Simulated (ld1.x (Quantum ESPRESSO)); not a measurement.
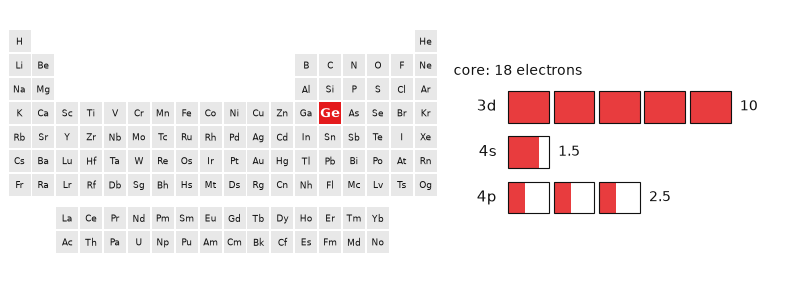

Left, the place of germanium in the periodic table; right, the valence shells of the reference configuration: a box for each of the 2l + 1 orbitals, shaded by the share of the shell that is filled, with the electron count at the right.

# Run report: Ge, pseudopotential generation (part 1 of 2)

- system: germanium (Ge, Z = 32), core [Ar], reference valence 3d10 4s1.5 4p2.5, valence charge 14.
- method: TM potential, LDA (PZ), scalar-relativistic, made with ld1.x (Quantum ESPRESSO) 7.5

**Input**
```
 &input
   title='Ge', zed=32., rel=1, dft='PZ', iswitch=3,
   config='[Ar] 3d10 4s1.5 4p2.5',
   nld=3, rlderiv=2.60, eminld=-4.0, emaxld=5.0, deld=0.02
 /
 &inputp
   pseudotype=2, tm=.true., lloc=2,
   nlcc=.false.,
   file_pseudopw='Ge.UPF', file_wfcaegen='ae.wfc', file_wfcncgen='nc.wfc', file_beta='beta', file_chi='chi'
 /
3
4S  1  0   1.50   0.00  1.60  1.60  0.0
4P  2  1   2.50   0.00  2.40  2.40  0.0
3D  3  2  10.00   0.00  1.15  1.15  0.0
 &test
   configts(1)='3d10 4s1.5 4p2.5'
 /
```

**Input of the test run**
```
 &input
   title='Ge', zed=32., rel=1, dft='PZ', iswitch=2,
   config='[Ar] 3d10 4s1.5 4p2.5'
 /
 &test
   file_pseudo='Ge.UPF', nconf=10,
   configts(1)='3d10 4s1.5 4p2.5',
   configts(2)='3d10 4s2 4p2',
   configts(3)='3d10 4s2 4p1',
   configts(4)='3d10 4s2 4p0',
   configts(5)='3d10 4s1 4p0',
   configts(6)='3d10 4s2 4p2.3',
   configts(7)='3d9 4s2 4p2',
   configts(8)='3d10 4s0 4p4',
   configts(9)='3d10 4s1.5 4p2.5', lsdts(9)=1,
   configts(10)='3d10 4s2 4p2', lsdts(10)=1
 /
```

Command:
```bash
ld1.x < Ge.in > Ge.out
```

**Output**
```
     Program LD1 v.7.5
     --------------------------- All-electron run ----------------------------

     Ge
     scalar relativistic calculation

     atomic number is 32.00
     dft =PZ   lsd =0 sic =0 latt =0  beta=0.20 tr2=1.0E-14
     Exchange-correlation= PZ
                           (   1   1   0   0   0   0   0)
     mesh =1207 r(mesh) = 100.41023 a.u. xmin = -7.00 dx = 0.01250
     1 Ry =  13.60569312 eV, c = 137.03599908

     n l     nl                  e(Ry)          e(Ha)          e(eV)
     1 0     1S 1( 2.00)      -804.2282      -402.1141    -10942.0819
     2 0     2S 1( 2.00)      -100.7176       -50.3588     -1370.3324
     2 1     2P 1( 6.00)       -88.1205       -44.0602     -1198.9403
     3 0     3S 1( 2.00)       -12.3946        -6.1973      -168.6372
     3 1     3P 1( 6.00)        -8.5465        -4.2732      -116.2806
     3 2     3D 1(10.00)        -2.2367        -1.1183       -30.4313
     4 0     4S 1( 1.50)        -0.9148        -0.4574       -12.4462
     4 1     4P 1( 2.50)        -0.3234        -0.1617        -4.4005

     final scf error:  3.5E-15 reached in  27 iterations

     Etot =   -4191.499521 Ry,   -2095.749761 Ha,  -57028.256214 eV

     Ekin =    4265.819258 Ry,    2132.909629 Ha,   58039.427747 eV
     Encl =  -10106.276574 Ry,   -5053.138287 Ha, -137502.897681 eV
     Eh   =    1801.921120 Ry,     900.960560 Ha,   24516.385787 eV
     Exc  =    -152.963326 Ry,     -76.481663 Ha,   -2081.172067 eV

     normalization and overlap integrals

     s(1S/1S) =  1.000000  <r> =   0.0471  <r2> =    0.0030  r(max) =   0.0309
     s(2S/2S) =  1.000000  <r> =   0.2104  <r2> =    0.0522  r(max) =   0.1754
     s(2P/2P) =  1.000000  <r> =   0.1839  <r2> =    0.0414  r(max) =   0.1418
     s(3S/3S) =  1.000000  <r> =   0.6254  <r2> =    0.4515  r(max) =   0.5402
     s(3P/3P) =  1.000000  <r> =   0.6478  <r2> =    0.4944  r(max) =   0.5402
     s(3D/3D) =  1.000000  <r> =   0.7360  <r2> =    0.6955  r(max) =   0.5012
     s(4S/4S) =  1.000000  <r> =   2.0886  <r2> =    5.0463  r(max) =   1.7277
     s(4P/4P) =  1.000000  <r> =   2.8205  <r2> =    9.4751  r(max) =   2.1636

     ------------------------ End of All-electron run ------------------------

     --------------------- Generating NC pseudopotential ---------------------

      Generating local pot.: lloc=2, matching radius rcloc =   1.1500

      Wfc   4S  rcut= 1.583  Using Troullier-Martins method

      Wfc   4P  rcut= 2.421  Using Troullier-Martins method

     ------------------- End of pseudopotential generation -------------------

     --------------------------- All-electron run ----------------------------

     Ge
     scalar relativistic calculation

     atomic number is 32.00
     dft =PZ   lsd =0 sic =0 latt =0  beta=0.20 tr2=1.0E-14
     Exchange-correlation= PZ
                           (   1   1   0   0   0   0   0)
     mesh =1207 r(mesh) = 100.41023 a.u. xmin = -7.00 dx = 0.01250
     1 Ry =  13.60569312 eV, c = 137.03599908

     n l     nl                  e(Ry)          e(Ha)          e(eV)
     1 0     1S 1( 2.00)      -804.2282      -402.1141    -10942.0819
     2 0     2S 1( 2.00)      -100.7176       -50.3588     -1370.3324
     2 1     2P 1( 6.00)       -88.1205       -44.0602     -1198.9403
     3 0     3S 1( 2.00)       -12.3946        -6.1973      -168.6372
     3 1     3P 1( 6.00)        -8.5465        -4.2732      -116.2806
     3 2     3D 1(10.00)        -2.2367        -1.1183       -30.4313
     4 0     4S 1( 1.50)        -0.9148        -0.4574       -12.4462
     4 1     4P 1( 2.50)        -0.3234        -0.1617        -4.4005

     final scf error:  3.5E-15 reached in  27 iterations

     Etot =   -4191.499521 Ry,   -2095.749761 Ha,  -57028.256214 eV

     Ekin =    4265.819258 Ry,    2132.909629 Ha,   58039.427747 eV
     Encl =  -10106.276574 Ry,   -5053.138287 Ha, -137502.897681 eV
     Eh   =    1801.921120 Ry,     900.960560 Ha,   24516.385787 eV
     Exc  =    -152.963326 Ry,     -76.481663 Ha,   -2081.172067 eV

     normalization and overlap integrals

     s(1S/1S) =  1.000000  <r> =   0.0471  <r2> =    0.0030  r(max) =   0.0309
     s(2S/2S) =  1.000000  <r> =   0.2104  <r2> =    0.0522  r(max) =   0.1754
     s(2P/2P) =  1.000000  <r> =   0.1839  <r2> =    0.0414  r(max) =   0.1418
     s(3S/3S) =  1.000000  <r> =   0.6254  <r2> =    0.4515  r(max) =   0.5402
     s(3P/3P) =  1.000000  <r> =   0.6478  <r2> =    0.4944  r(max) =   0.5402
     s(3D/3D) =  1.000000  <r> =   0.7360  <r2> =    0.6955  r(max) =   0.5012
     s(4S/4S) =  1.000000  <r> =   2.0886  <r2> =    5.0463  r(max) =   1.7277
     s(4P/4P) =  1.000000  <r> =   2.8205  <r2> =    9.4751  r(max) =   2.1636

     ------------------------ End of All-electron run ------------------------

     Computing logarithmic derivative in   2.59357
     Computing logarithmic derivative in   2.59357
     Computing the partial wave expansion
     R is outside the sphere for l=    0 j= 0.00
     R is outside the sphere for l=    1 j= 0.00
       no projector for channel:   2

     ---------------------- Testing the pseudopotential ----------------------

     Ge
     scalar relativistic calculation

     atomic number is 32.00   valence charge is 14.00
     dft =PZ   lsd =0 sic =0 latt =0  beta=0.20 tr2=1.0E-14
     mesh =1207 r(mesh) = 100.41023 xmin = -7.00 dx = 0.01250

     n l     nl             e AE (Ry)        e PS (Ry)    De AE-PS (Ry)
     3 2     3D   1(10.00)       -2.23666       -2.23668        0.00002
     1 0     4S   1( 1.50)       -0.91478       -0.91478        0.00000
     2 1     4P   1( 2.50)       -0.32343       -0.32343        0.00000

     eps = 7.8E-15  iter = 24

     Etot =   -4191.499521 Ry,   -2095.749761 Ha,  -57028.256214 eV
     Etotps =  -180.986441 Ry,     -90.493221 Ha,   -2462.445979 eV

     Ekin =     233.329360 Ry,     116.664680 Ha,    3174.607670 eV
     Encl =    -558.002137 Ry,    -279.001069 Ha,   -7592.005840 eV
     Ehrt =     163.378876 Ry,      81.689438 Ha,    2222.882844 eV
     Ecxc =     -21.997381 Ry,     -10.998691 Ha,    -299.289622 eV
     Epseu=       2.304842 Ry,       1.152421 Ha,      31.358969 eV

     ---------------------- End of pseudopotential test ----------------------
```

**Output of the test run (extracts)**
```
     ---------------------- Testing the pseudopotential ----------------------

     Ge
     scalar relativistic calculation

     atomic number is 32.00   valence charge is 14.00
     dft =PZ   lsd =0 sic =0 latt =0  beta=0.20 tr2=1.0E-14
     mesh =1207 r(mesh) = 100.41023 xmin = -7.00 dx = 0.01250

     n l     nl             e AE (Ry)        e PS (Ry)    De AE-PS (Ry)
     3 2     3D   1(10.00)       -2.23666       -2.23668        0.00002
     1 0     4S   1( 1.50)       -0.91478       -0.91478        0.00000
     2 1     4P   1( 2.50)       -0.32343       -0.32343        0.00000

     eps = 6.3E-15  iter = 24

     Etot =   -4191.499521 Ry,   -2095.749761 Ha,  -57028.256214 eV
     Etotps =  -180.986441 Ry,     -90.493221 Ha,   -2462.445982 eV

     Ekin =     233.329360 Ry,     116.664680 Ha,    3174.607663 eV
     Encl =    -558.002137 Ry,    -279.001068 Ha,   -7592.005837 eV
     Ehrt =     163.378876 Ry,      81.689438 Ha,    2222.882844 eV
     Ecxc =     -21.997381 Ry,     -10.998691 Ha,    -299.289622 eV
     Epseu=       2.304842 Ry,       1.152421 Ha,      31.358969 eV

     ---------------------- End of pseudopotential test ----------------------

     ---------------------- Testing the pseudopotential ----------------------

     Ge
     scalar relativistic calculation

     atomic number is 32.00   valence charge is 14.00
     dft =PZ   lsd =0 sic =0 latt =0  beta=0.20 tr2=1.0E-14
     mesh =1207 r(mesh) = 100.41023 xmin = -7.00 dx = 0.01250

     n l     nl             e AE (Ry)        e PS (Ry)    De AE-PS (Ry)
     3 2     3D   1(10.00)       -2.17214       -2.17314        0.00101
     1 0     4S   1( 2.00)       -0.87825       -0.87856        0.00031
     2 1     4P   1( 2.00)       -0.29784       -0.29791        0.00007

     eps = 2.9E-15  iter = 23

     Etot =   -4191.792465 Ry,   -2095.896232 Ha,  -57032.241908 eV
     Etotps =  -181.279472 Ry,     -90.639736 Ha,   -2466.432871 eV
     dEtot_ae =      -0.292943 Ry
     dEtot_ps =      -0.293031 Ry,   Delta E=       0.000088 Ry

     Ekin =     232.925451 Ry,     116.462725 Ha,    3169.112202 eV
     Encl =    -558.800982 Ry,    -279.400491 Ha,   -7602.874681 eV
     Ehrt =     164.152129 Ry,      82.076065 Ha,    2233.403496 eV
     Ecxc =     -22.052150 Ry,     -11.026075 Ha,    -300.034783 eV
     Epseu=       2.496080 Ry,       1.248040 Ha,      33.960894 eV

     ---------------------- End of pseudopotential test ----------------------

     ---------------------- Testing the pseudopotential ----------------------

     Ge
     scalar relativistic calculation

     atomic number is 32.00   valence charge is 14.00
     dft =PZ   lsd =0 sic =0 latt =0  beta=0.20 tr2=1.0E-14
     mesh =1207 r(mesh) = 100.41023 xmin = -7.00 dx = 0.01250

     n l     nl             e AE (Ry)        e PS (Ry)    De AE-PS (Ry)
     3 2     3D   1(10.00)       -2.83786       -2.83526       -0.00260
     1 0     4S   1( 2.00)       -1.48072       -1.48077        0.00005
     2 1     4P   1( 1.00)       -0.84337       -0.84339        0.00002

     eps = 3.6E-15  iter = 27

     Etot =   -4191.231204 Ry,   -2095.615602 Ha,  -57024.605573 eV
     Etotps =  -180.718086 Ry,     -90.359043 Ha,   -2458.794813 eV
     dEtot_ae =       0.268317 Ry
     dEtot_ps =       0.268356 Ry,   Delta E=      -0.000039 Ry

     Ekin =     232.730669 Ry,     116.365335 Ha,    3166.462068 eV
     Encl =    -549.663950 Ry,    -274.831975 Ha,   -7478.559020 eV
     Ehrt =     155.382532 Ry,      77.691266 Ha,    2114.087053 eV
     Ecxc =     -21.605830 Ry,     -10.802915 Ha,    -293.962287 eV
     Epseu=       2.438492 Ry,       1.219246 Ha,      33.177374 eV

     ---------------------- End of pseudopotential test ----------------------

     ---------------------- Testing the pseudopotential ----------------------

     Ge
     scalar relativistic calculation

     atomic number is 32.00   valence charge is 14.00
     dft =PZ   lsd =0 sic =0 latt =0  beta=0.20 tr2=1.0E-14
     mesh =1207 r(mesh) = 100.41023 xmin = -7.00 dx = 0.01250

     n l     nl             e AE (Ry)        e PS (Ry)    De AE-PS (Ry)
     3 2     3D   1(10.00)       -3.64131       -3.63221       -0.00910  !
     1 0     4S   1( 2.00)       -2.17815       -2.17795       -0.00020
     2 1     4P   1( 0.00)       -1.47900       -1.47922        0.00022

     eps = 3.1E-15  iter = 23

     Etot =   -4190.076128 Ry,   -2095.038064 Ha,  -57008.889960 eV
     Etotps =  -179.562773 Ry,     -89.781387 Ha,   -2443.075989 eV
     dEtot_ae =       1.423393 Ry
     dEtot_ps =       1.423668 Ry,   Delta E=      -0.000275 Ry

     Ekin =     232.512438 Ry,     116.256219 Ha,    3163.492876 eV
     Encl =    -538.785296 Ry,    -269.392648 Ha,   -7330.547399 eV
     Ehrt =     145.549479 Ry,      72.774740 Ha,    1980.301551 eV
     Ecxc =     -21.087161 Ry,     -10.543581 Ha,    -286.905443 eV
     Epseu=       2.247767 Ry,       1.123883 Ha,      30.582426 eV

     ---------------------- End of pseudopotential test ----------------------

     ---------------------- Testing the pseudopotential ----------------------

     Ge
     scalar relativistic calculation

     atomic number is 32.00   valence charge is 14.00
     dft =PZ   lsd =0 sic =0 latt =0  beta=0.20 tr2=1.0E-14
     mesh =1207 r(mesh) = 100.41023 xmin = -7.00 dx = 0.01250

     n l     nl             e AE (Ry)        e PS (Ry)    De AE-PS (Ry)
     3 2     3D   1(10.00)       -4.66533       -4.64571       -0.01962  !
     1 0     4S   1( 1.00)       -3.00609       -3.00444       -0.00166
     2 1     4P   1( 0.00)       -2.23600       -2.23630        0.00030

     eps = 2.6E-15  iter = 14

     Etot =   -4187.487630 Ry,   -2093.743815 Ha,  -56973.671651 eV
     Etotps =  -176.974898 Ry,     -88.487449 Ha,   -2407.866156 eV
     dEtot_ae =       4.011891 Ry
     dEtot_ps =       4.011543 Ry,   Delta E=       0.000348 Ry

     Ekin =     233.333080 Ry,     116.666540 Ha,    3174.658285 eV
     Encl =    -525.194513 Ry,    -262.597256 Ha,   -7145.635371 eV
     Ehrt =     133.976946 Ry,      66.988473 Ha,    1822.849219 eV
     Ecxc =     -20.427162 Ry,     -10.213581 Ha,    -277.925702 eV
     Epseu=       1.336750 Ry,       0.668375 Ha,      18.187413 eV

     ---------------------- End of pseudopotential test ----------------------

     ---------------------- Testing the pseudopotential ----------------------

     Ge
     scalar relativistic calculation

     atomic number is 32.00   valence charge is 14.00
     dft =PZ   lsd =0 sic =0 latt =0  beta=0.20 tr2=1.0E-14
     mesh =1207 r(mesh) = 100.41023 xmin = -7.00 dx = 0.01250

     n l     nl             e AE (Ry)        e PS (Ry)    De AE-PS (Ry)
     3 2     3D   1(10.00)       -2.00804       -2.00954        0.00150
     1 0     4S   1( 2.00)       -0.72450       -0.72484        0.00034
     2 1     4P   1( 2.30)       -0.15929       -0.15936        0.00007

     eps = 4.9E-15  iter = 30

     Etot =   -4191.860664 Ry,   -2095.930332 Ha,  -57033.169808 eV
     Etotps =  -181.347703 Ry,     -90.673851 Ha,   -2467.361191 eV
     dEtot_ae =      -0.361142 Ry
     dEtot_ps =      -0.361261 Ry,   Delta E=       0.000119 Ry

     Ekin =     232.968833 Ry,     116.484416 Ha,    3169.702448 eV
     Encl =    -561.075912 Ry,    -280.537956 Ha,   -7633.826673 eV
     Ehrt =     166.426077 Ry,      83.213038 Ha,    2264.342128 eV
     Ecxc =     -22.161405 Ry,     -11.080702 Ha,    -301.521275 eV
     Epseu=       2.494704 Ry,       1.247352 Ha,      33.942182 eV

     ---------------------- End of pseudopotential test ----------------------
```

(Continued in part 2.) Outcome of the run: generated, with a ghost state.

Run time: the run behind this took 2 s of wall time on one thread (processor not recorded).
